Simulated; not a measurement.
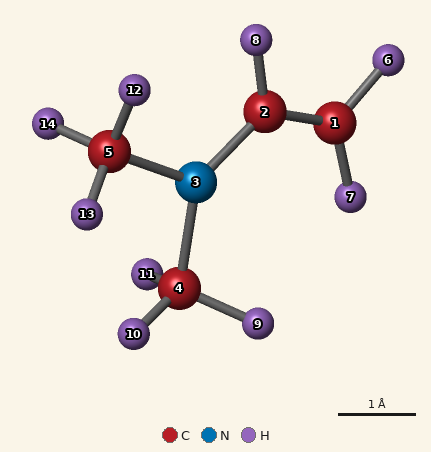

C$_{4}$H$_{9}$N (coarse preliminary run), before the relaxation. Style: ball-and-stick. Shown from a free direction.

The start comes from a force field.

Method: RKS PBE-D4/def2-SVP.

The input:
```yaml
crystal:
  periodic: [false, false, false]
  atoms:
    - {symbol: C, position_ang: [-1.884200, 0.850800, 0.408900]}
    - {symbol: C, position_ang: [-1.029500, -0.070100, 0.580900]}
    - {symbol: N, position_ang: [0.248900, -0.130700, 0.117200]}
    - {symbol: C, position_ang: [0.893200, 0.828500, -0.846900]}
    - {symbol: C, position_ang: [1.050600, -1.379400, 0.246100]}
    - {symbol: H, position_ang: [-2.925700, 0.818400, 0.822300]}
    - {symbol: H, position_ang: [-1.689300, 1.793700, -0.167200]}
    - {symbol: H, position_ang: [-1.276000, -0.919900, 1.164900]}
    - {symbol: H, position_ang: [0.641400, 1.866900, -0.483000]}
    - {symbol: H, position_ang: [1.905200, 0.708300, -0.933400]}
    - {symbol: H, position_ang: [0.346300, 0.661000, -1.802200]}
    - {symbol: H, position_ang: [0.816100, -1.889600, 1.208500]}
    - {symbol: H, position_ang: [2.075400, -1.141600, 0.276200]}
    - {symbol: H, position_ang: [0.814700, -2.025600, -0.563400]}
basis:
  gaussian: {orbitals: def2-SVP}
hamiltonian: {xc: pbe, dispersion: d4}
relax: {f_tol: 0.03, max_steps: 200}
```

Launched with:
```bash
dft run in.yaml --threads 4 --pin off --events-out ev --progress --plain --max-ram 10444MiB
```

Where does the relaxation end?

The energy falls by 82.6 kJ/mol in 5 accepted moves (6 points after the start). The largest force component goes from 5.8 to 0.022 eV/Å. The line search rejected the trial step at point 3 of the run, counted from 0. The atom that moves furthest after the best rigid fit is H7 (0.27 Å). By element the largest moves are H 0.27 Å, N 0.13 Å, C 0.11 Å. Some distances before and after: C1–C2 1.268 → 1.358 Å, C4–H10 1.023 → 1.108 Å, N3–C4 1.505 → 1.444 Å, C5–H13 1.052 → 1.110 Å. Among the angles between lasting bonds that change: N3–C4–H11 104.1° → 113.1°, C2–N3–C4 126.3° → 118.8°, C4–N3–C5 111.1° → 116.9°. Cost: 9.5 s on 4 threads of Arm Neoverse V1 (shared host).

Step by step:

| step | E − E(0), kJ/mol | largest force component, eV/Å | note |
| --- | --- | --- | --- |
| 0 | 0.00 | 5.8306 |  |
| 1 | -72.34 | 1.5834 |  |
| 2 | -81.47 | 0.2742 |  |
| 3 | -80.53 | 0.2214 | rejected |
| 4 | -82.29 | 0.1434 |  |
| 5 | -82.53 | 0.1270 |  |
| 6 | -82.64 | 0.0222 |  |

The structure at the end:

```xyz
14

C    -1.8945    0.8815    0.3336
C    -0.9530   -0.0425    0.6541
N     0.3518   -0.1150    0.1985
C     0.7999    0.8433   -0.7847
C     1.0311   -1.3924    0.2238
H    -2.8684    0.8546    0.8403
H    -1.7279    1.6794   -0.4038
H    -1.1974   -0.8365    1.3822
H     0.5459    1.8713   -0.4534
H     1.9003    0.7768   -0.8966
H     0.3368    0.6884   -1.7913
H     0.6853   -1.9784    1.0980
H     2.1280   -1.2496    0.3192
H     0.8492   -2.0102   -0.6909
```

After the run, drawn alike:

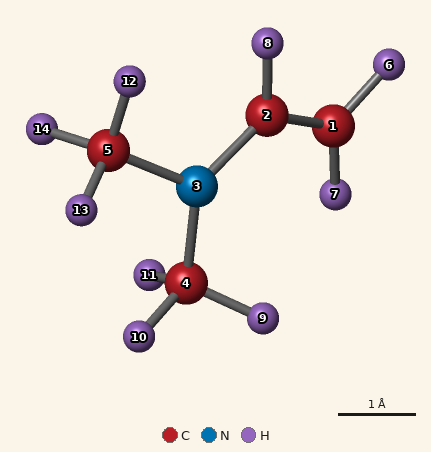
